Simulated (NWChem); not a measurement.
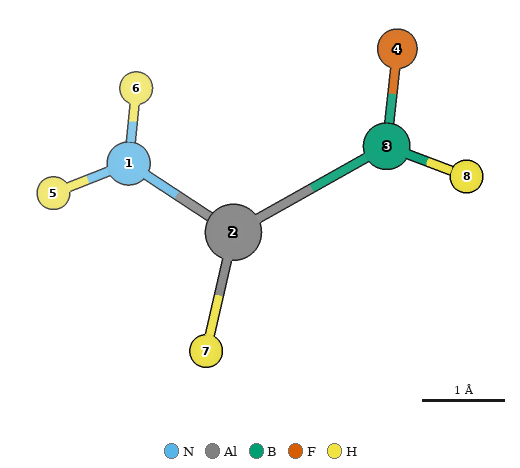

*The input geometry (ball-and-stick view, seen at a tilt; atoms are numbered from 1 in the order of the input). Sticks mark near contacts.*

Bond lengths as drawn: Al–B 2.17 Å, Al–H 1.59 Å, Al–N 1.77 Å, B–F 1.33 Å, B–H 1.21 Å and H–N 1.01 Å.

## Energy and gradient calculation, with input and output: AlBNH4F (part 1 of 3)

- system: AlBNH4F
- method: HF/def2-SVPD, RHF (NWChem 7.3.0)

The geometry comes from this level: PBE0-D4/def2-TZVP.

## Input file
```
start albfh4n
memory 2200 mb

geometry noautosym nocenter noautoz
  N     -1.034900     1.238000     0.178100
  Al     0.358400     0.247200     0.637000
  B      0.824000    -1.438600    -0.645900
  F      0.022100    -1.693000    -1.675500
  H     -1.365500     2.050100     0.674400
  H     -1.614500     1.063500    -0.627700
  H      1.149400     0.679500     1.946200
  H      1.753200    -2.203800    -0.542400
end

basis spherical bse
  * library def2-SVPD
end

scf
  nopen 0
  rhf
  thresh 1e-08
  maxiter 80
end

task scf gradient
```

Run on 1 thread of Intel Xeon @ 2.50GHz (Skylake/Cascade Lake), 16 GiB of memory available, shared host.

Command:
```bash
nwchem albfh4n.nw > albfh4n.out
```

## What the program printed
```
Northwest Computational Chemistry Package (NWChem) 7.3.0
             --------------------------------------------------------

           Job information
           ---------------

    nwchem branch   = 7.3.0
    use scalapack   = T
    input           = albfh4n.nw
    prefix          = albfh4n.
    data base       = ./albfh4n.db
    status          = startup
    nproc           =        1

           Memory information
           ------------------

    heap     =     72089598 doubles =      550.0 Mbytes
    stack    =     72089595 doubles =      550.0 Mbytes
    global   =    144179200 doubles =     1100.0 Mbytes (distinct from heap & stack)
    total    =    288358393 doubles =     2200.0 Mbytes
    verify   = yes
    hardfail = no

           Directory information
           ---------------------

  0 permanent = .
  0 scratch   = .

                                NWChem Input Module
                                -------------------

 Scaling coordinates for geometry "geometry" by  1.889725989
 (inverse scale =  0.529177249)

                             Geometry "geometry" -> ""
                             -------------------------

 Output coordinates in angstroms (scale by  1.889725989 to convert to a.u.)

  No.       Tag          Charge          X              Y              Z
 ---- ---------------- ---------- -------------- -------------- --------------
    1 N                    7.0000    -1.03490000     1.23800000     0.17810000
    2 Al                  13.0000     0.35840000     0.24720000     0.63700000
    3 B                    5.0000     0.82400000    -1.43860000    -0.64590000
    4 F                    9.0000     0.02210000    -1.69300000    -1.67550000
    5 H                    1.0000    -1.36550000     2.05010000     0.67440000
    6 H                    1.0000    -1.61450000     1.06350000    -0.62770000
    7 H                    1.0000     1.14940000     0.67950000     1.94620000
    8 H                    1.0000     1.75320000    -2.20380000    -0.54240000

      Atomic Mass
      -----------

      N                 14.003070
      Al                26.981540
      B                 11.009310
      F                 18.998400
      H                  1.007825

 Effective nuclear repulsion energy (a.u.)     128.7017897386

            Nuclear Dipole moment (a.u.)
            ----------------------------
        X                 Y               Z
 ---------------- ---------------- ----------------
     3.1301421275   -16.9340235563   -13.8532032771

            XYZ format geometry
            -------------------
     8
 geometry
 N                    -1.03490000     1.23800000     0.17810000
 Al                    0.35840000     0.24720000     0.63700000
 B                     0.82400000    -1.43860000    -0.64590000
 F                     0.02210000    -1.69300000    -1.67550000
 H                    -1.36550000     2.05010000     0.67440000
 H                    -1.61450000     1.06350000    -0.62770000
 H                     1.14940000     0.67950000     1.94620000
 H                     1.75320000    -2.20380000    -0.54240000

 ==============================================================================
                                internuclear distances
 ------------------------------------------------------------------------------
       center one      |      center two      | atomic units |  angstroms
 ------------------------------------------------------------------------------
    2 Al               |   1 N                |     3.34517  |     1.77019
    3 B                |   2 Al               |     4.09881  |     2.16899
    4 F                |   3 B                |     2.51258  |     1.32960
    5 H                |   1 N                |     1.90396  |     1.00753
    6 H                |   1 N                |     1.90450  |     1.00782
    7 H                |   2 Al               |     3.00375  |     1.58952
    8 H                |   3 B                |     2.28310  |     1.20816
 ------------------------------------------------------------------------------
                         number of included internuclear distances:          7
 ==============================================================================

 ==============================================================================
                                 internuclear angles
 ------------------------------------------------------------------------------
        center 1       |       center 2       |       center 3       |  degrees
 ------------------------------------------------------------------------------
    2 Al               |   1 N                |   5 H                |   125.57
    2 Al               |   1 N                |   6 H                |   124.26
    5 H                |   1 N                |   6 H                |   110.16
    1 N                |   2 Al               |   3 B                |   116.79
    1 N                |   2 Al               |   7 H                |   116.94
    3 B                |   2 Al               |   7 H                |   126.28
    2 Al               |   3 B                |   4 F                |   118.51
    2 Al               |   3 B                |   8 H                |   127.35
    4 F                |   3 B                |   8 H                |   114.14
 ------------------------------------------------------------------------------
                            number of included internuclear angles:          9
 ==============================================================================

 Summary of "ao basis" -> "" (spherical)
 ------------------------------------------------------------------------------
       Tag                 Description            Shells   Functions and Types
 ---------------- ------------------------------  ------  ---------------------
 *                         def2-SVPD                  on all atoms

                      Basis "ao basis" -> "ao basis" (spherical)
                      -----
  [basis functions not shown]

 Summary of "ao basis" -> "ao basis" (spherical)
 ------------------------------------------------------------------------------
       Tag                 Description            Shells   Functions and Types
 ---------------- ------------------------------  ------  ---------------------
 N                         def2-SVPD                 8       20   4s2p2d
 Al                        def2-SVPD                10       24   5s3p2d
 B                         def2-SVPD                 8       20   4s2p2d
 F                         def2-SVPD                 9       23   4s3p2d
 H                         def2-SVPD                 4        8   2s2p

                                 NWChem SCF Module
                                 -----------------

  ao basis        = "ao basis"
  functions       =   119
  atoms           =     8
  closed shells   =    19
  open shells     =     0
  charge          =   0.00
  wavefunction    = RHF
  input vectors   = atomic
  output vectors  = ./albfh4n.movecs
  use symmetry    = F
  symmetry adapt  = F

 Summary of "ao basis" -> "ao basis" (spherical)
 ------------------------------------------------------------------------------
       Tag                 Description            Shells   Functions and Types
 ---------------- ------------------------------  ------  ---------------------
 N                         def2-SVPD                 8       20   4s2p2d
 Al                        def2-SVPD                10       24   5s3p2d
 B                         def2-SVPD                 8       20   4s2p2d
 F                         def2-SVPD                 9       23   4s3p2d
 H                         def2-SVPD                 4        8   2s2p

 Forming initial guess at       0.1s

      Superposition of Atomic Density Guess
      -------------------------------------

 Sum of atomic energies:        -421.83469346

      Non-variational initial energy
      ------------------------------

 Total energy =    -422.960604
 1-e energy   =    -838.857131
 2-e energy   =     287.194737
 HOMO         =      -0.263942
 LUMO         =      -0.055580

 Starting SCF solution at       0.5s

 ----------------------------------------------
         Quadratically convergent ROHF

 Convergence threshold     :          1.000E-08
 Maximum no. of iterations :           80
 Final Fock-matrix accuracy:          1.000E-10
 ----------------------------------------------

              iter       energy          gnorm     gmax       time
             ----- ------------------- --------- --------- --------
                 1     -422.5826142610  1.13D+00  2.45D-01      2.0
                 2     -422.6612815283  3.21D-01  5.28D-02      5.1
                 3     -422.6726525283  1.91D-02  3.27D-03      9.6
                 4     -422.6727035311  1.53D-04  4.85D-05     17.2
                 5     -422.6727035363  2.07D-08  4.43D-09     30.4
                 6     -422.6727035363  3.76D-10  1.47D-10     37.0

       Final RHF  results
       ------------------

         Total SCF energy =   -422.672703536256
      One-electron energy =   -842.216215106029
      Two-electron energy =    290.841721831201
 Nuclear repulsion energy =    128.701789738573

        Time for solution =     36.4s

             Final eigenvalues
             -----------------

              1
    1  -58.4362
    2  -26.2994
    3  -15.5326
    4   -7.6643
    5   -4.8702
    6   -3.1894
    7   -3.1870
    8   -3.1859
    9   -1.5885
   10   -1.0951
   11   -0.7817
   12   -0.7000
   13   -0.6712
   14   -0.6412
   15   -0.6080
   16   -0.5694
   17   -0.4645
   18   -0.4024
   19   -0.3791
   20    0.0354
   21    0.0584
   22    0.0937
   23    0.1122
   24    0.1211
   25    0.1382
   26    0.1479
   27    0.1555
   28    0.1779
   29    0.2022

                       ROHF Final Molecular Orbital Analysis
                       -------------------------------------

 Vector   10  Occ=2.000000D+00  E=-1.095112D+00
              MO Center= -1.1D+00,  1.3D+00,  1.5D-01, r^2= 7.4D-01
   Bfn.  Coefficient  Atom+Function         Bfn.  Coefficient  Atom+Function
  ----- ------------  ---------------      ----- ------------  ---------------
     2      0.517385  1 N  s                  1      0.265077  1 N  s
     3      0.238782  1 N  s                 88      0.210205  5 H  s
    96      0.209406  6 H  s

 Vector   11  Occ=2.000000D+00  E=-7.817161D-01
              MO Center=  1.4D-01, -1.7D+00, -1.5D+00, r^2= 8.4D-01
   Bfn.  Coefficient  Atom+Function         Bfn.  Coefficient  Atom+Function
  ----- ------------  ---------------      ----- ------------  ---------------
    71      0.425604  4 F  pz                69      0.348354  4 F  px
    46     -0.320047  3 B  s                 74     -0.238002  4 F  pz
     4      0.214051  1 N  s                 67      0.205004  4 F  s
    72     -0.194896  4 F  px                45     -0.158109  3 B  s

 Vector   12  Occ=2.000000D+00  E=-7.000339D-01
              MO Center=  1.4D-01, -1.7D+00, -1.5D+00, r^2= 9.2D-01
   Bfn.  Coefficient  Atom+Function         Bfn.  Coefficient  Atom+Function
  ----- ------------  ---------------      ----- ------------  ---------------
    70      0.483656  4 F  py                69     -0.320124  4 F  px
    73     -0.321202  4 F  py                72      0.217645  4 F  px
    71      0.190402  4 F  pz

 Vector   13  Occ=2.000000D+00  E=-6.711946D-01
              MO Center=  6.9D-02, -1.7D+00, -1.6D+00, r^2= 5.7D-01
   Bfn.  Coefficient  Atom+Function         Bfn.  Coefficient  Atom+Function
  ----- ------------  ---------------      ----- ------------  ---------------
    70      0.377200  4 F  py                71     -0.367518  4 F  pz
    69      0.351963  4 F  px                73     -0.260580  4 F  py
    74      0.253795  4 F  pz                72     -0.243100  4 F  px

 Vector   14  Occ=2.000000D+00  E=-6.412201D-01
              MO Center= -1.2D+00,  1.3D+00,  1.1D-01, r^2= 1.2D+00
   Bfn.  Coefficient  Atom+Function         Bfn.  Coefficient  Atom+Function
  ----- ------------  ---------------      ----- ------------  ---------------
     7      0.352066  1 N  pz                88     -0.332690  5 H  s
    96      0.327611  6 H  s                  6      0.270064  1 N  py
    10     -0.155806  1 N  pz                97      0.152490  6 H  s

 Vector   15  Occ=2.000000D+00  E=-6.080221D-01
              MO Center=  2.2D-02,  1.1D-01,  1.2D-01, r^2= 3.9D+00
   Bfn.  Coefficient  Atom+Function         Bfn.  Coefficient  Atom+Function
  ----- ------------  ---------------      ----- ------------  ---------------
     4      0.755820  1 N  s                 23     -0.430260  2 Al s
     5      0.266054  1 N  px                22     -0.238893  2 Al s
    89     -0.210989  5 H  s                 97     -0.209111  6 H  s
    47     -0.195001  3 B  s                  6     -0.172606  1 N  py
     8     -0.170693  1 N  px                46     -0.162372  3 B  s

 Vector   16  Occ=2.000000D+00  E=-5.694356D-01
              MO Center=  5.3D-01, -7.9D-01, -3.0D-01, r^2= 4.5D+00
   Bfn.  Coefficient  Atom+Function         Bfn.  Coefficient  Atom+Function
  ----- ------------  ---------------      ----- ------------  ---------------
     4      0.477623  1 N  s                112      0.291614  8 H  s
    46      0.224290  3 B  s                  5      0.219831  1 N  px
    49     -0.198404  3 B  px                69      0.188496  4 F  px
     6     -0.170254  1 N  py                47      0.169352  3 B  s
    23     -0.153104  2 Al s                 24     -0.153507  2 Al s

 Vector   17  Occ=2.000000D+00  E=-4.645419D-01
              MO Center=  7.6D-01,  3.8D-01,  1.2D+00, r^2= 2.9D+00
   Bfn.  Coefficient  Atom+Function         Bfn.  Coefficient  Atom+Function
  ----- ------------  ---------------      ----- ------------  ---------------
   104      0.347657  7 H  s                105      0.281278  7 H  s
    23      0.185057  2 Al s                  5      0.170080  1 N  px
    29      0.163898  2 Al px

 Vector   18  Occ=2.000000D+00  E=-4.024253D-01
              MO Center= -9.6D-01,  1.2D+00,  2.0D-01, r^2= 1.2D+00
   Bfn.  Coefficient  Atom+Function         Bfn.  Coefficient  Atom+Function
  ----- ------------  ---------------      ----- ------------  ---------------
     5      0.318458  1 N  px                 6      0.311539  1 N  py
     7     -0.296545  1 N  pz                 8     -0.260586  1 N  px
     9     -0.254842  1 N  py                10      0.242616  1 N  pz

 Vector   19  Occ=2.000000D+00  E=-3.791400D-01
              MO Center=  7.6D-01, -7.2D-01,  3.6D-02, r^2= 3.0D+00
   Bfn.  Coefficient  Atom+Function         Bfn.  Coefficient  Atom+Function
  ----- ------------  ---------------      ----- ------------  ---------------
    47      0.329351  3 B  s                 50     -0.302722  3 B  py
   112     -0.204535  8 H  s                 53      0.193437  3 B  py
   104     -0.194368  7 H  s                 51     -0.176315  3 B  pz
    30     -0.170643  2 Al py               105     -0.163009  7 H  s
    70      0.159643  4 F  py                31     -0.156288  2 Al pz

 Vector   20  Occ=0.000000D+00  E= 3.538035D-02
              MO Center=  7.9D-01, -6.5D-01,  1.6D-01, r^2= 4.4D+00
   Bfn.  Coefficient  Atom+Function         Bfn.  Coefficient  Atom+Function
  ----- ------------  ---------------      ----- ------------  ---------------
    32      0.391878  2 Al px                33      0.387234  2 Al py
    34     -0.388955  2 Al pz                44      0.180571  2 Al d  2

 Vector   21  Occ=0.000000D+00  E= 5.835269D-02
              MO Center= -7.5D-03,  5.7D-01,  6.1D-01, r^2= 1.5D+01
   Bfn.  Coefficient  Atom+Function         Bfn.  Coefficient  Atom+Function
  ----- ------------  ---------------      ----- ------------  ---------------
    24      4.195950  2 Al s                 25     -3.804943  2 Al s
     4     -1.743685  1 N  s                 97      0.713941  6 H  s
    89      0.681750  5 H  s                 68      0.451658  4 F  s
    52      0.311917  3 B  px               105     -0.308149  7 H  s
   113     -0.305238  8 H  s                 48     -0.272958  3 B  s
```

The NWChem run behind this (8 atoms in its input) took 51 s on one thread of Intel Xeon Platinum 8259CL (Skylake/Cascade Lake). The machine was shared with other jobs, which can slow a run.
